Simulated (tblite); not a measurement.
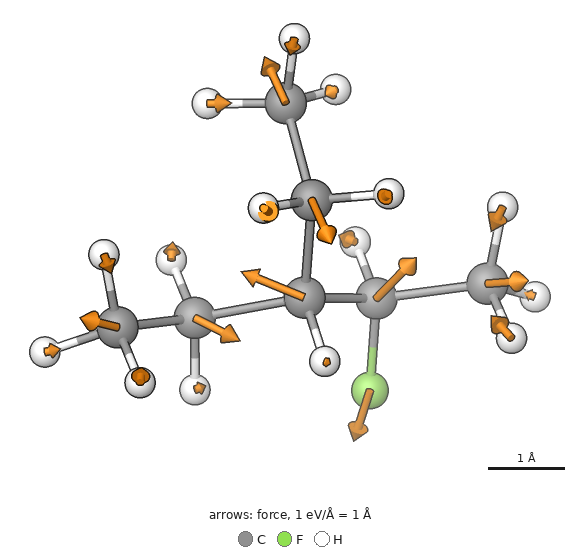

Starting geometry of C7H15F with the computed forces as orange arrows. Style: ball-and-stick. Shown at a tilt.

These are results of GFN2-xTB geometry optimisation, gas phase in tblite, not measurements. 

> What follows when this structure is relaxed?

It isn't relaxed: the largest force vector, on a C atom, is 1.05 eV/Å. The final displacements have little in common with the starting forces (cosine between the two patterns 0.25). After 51 geometry steps the energy has fallen by 1.99 kcal/mol. The largest move after the best rigid fit is that of an H atom, 0.14 Å. By element the largest moves are H 0.14 Å, C 0.04 Å, F 0.02 Å. Among the contacts that change: C–F 1.361 → 1.390 Å, C–C 1.563 → 1.536 Å, C–C 1.505 → 1.525 Å, C–H 1.110 → 1.091 Å. Bond angles that change, for instance: H–C–H 103.7° → 106.7°, F–C–H 107.2° → 104.8°.

The GFN2-xTB geometry optimisation behind this (23 atoms in its input) took 0.62 s on one thread of Arm Neoverse N1, with a peak memory of 0.18 GiB. The host was shared, so the time is rough.
